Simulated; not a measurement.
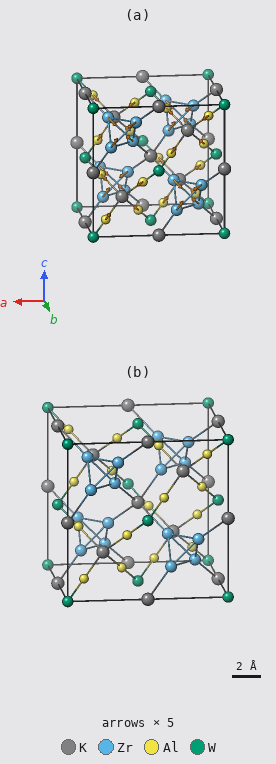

The structure of crystalline K$_{2}$Zr$_{4}$Al$_{4}$W (a generated structure, set up in F-43m) (coarse preliminary run) before (top) and after (bottom) a relaxation, at one scale. The orange arrows give the displacements (the part carried along by the change of the cell is left out), 5 times their true length.

A ball-and-stick model of the conventional cell (4 times the calculation's cell), seen from a free direction. Lengths and directions refer to the drawn axes.

Method: DFT PBE, scalar-relativistic, plane waves, PAW. Settings: plane-wave cutoff 420 eV; k-point mesh 4 × 4 × 4; occupations gaussian; smearing width 0.1 eV; no spin polarisation; cell and atoms relaxed; force threshold 0.04 eV/Å; at most 70 steps.

> Describe what moved and what it gained.

Over 7 accepted moves (9 points after the start) the energy falls by 17.360 eV per cell of the calculation. Largest force component: 9.3 eV/Å at the start, 0.00083 eV/Å at the end. The pressure goes from 41.35 to 0.05 GPa. At 2 points the geometry stayed and the basis and grid were re-selected for the new cell (energy shift of 0.259 eV per cell of the calculation at most each time). The largest moves relative to the cell, 0.20 Å, are those of Zr atoms. Largest moves by element: Zr 0.20 Å, Al 0.15 Å. W and K stay in place. Cell: a = b = c 9.674 → 11.822 Å (+22.2 %). Volume +82.5 %. Some distances before and after: K–Zr 2.606 → 3.383 Å, Al–W 1.810 → 2.359 Å, Al–K 2.379 → 2.760 Å, Zr–Zr 2.585 → 2.835 Å. The space group stays F-43m (No. 216).

Cost: the PBE cell relaxation behind this (11 atoms in its input) needed 44 s on one thread of AMD EPYC 9R45 (Zen 5), with a peak memory of 0.72 GiB. The command was `dft run input.yaml --threads 1 --pin off --max-ram 2560MiB --backend cpu --events-out ev --progress --plain --runs-dir out`. The host was shared with other jobs. The program was a development build.
